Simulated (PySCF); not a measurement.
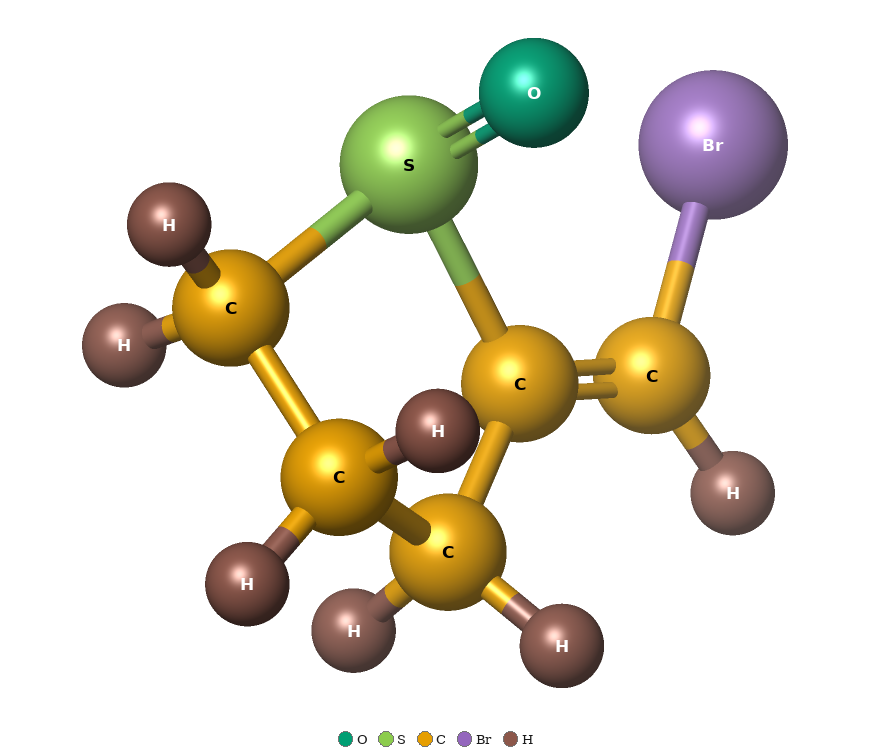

The computed structure is the end point of a GFN2-xTB optimisation. No frequency run is at hand to confirm it as a minimum. Method: B3LYP/pcJ-1 (pcSseg-1 on Br), gas phase (PySCF 2.14.0).

Computed properties:

The species is C5H7BrOS (`O=[S@@]1CCC/C1=C/Br`).
- dipole moment: 4.52 D

The geometry is semi-empirical. Around Br such bond lengths and angles can be off by a tenth of an ångström or more and by several degrees, and values that hang on the shape move with them.

The PySCF run behind this (15 atoms in its input) needed 2.7 min on one thread (processor not recorded).
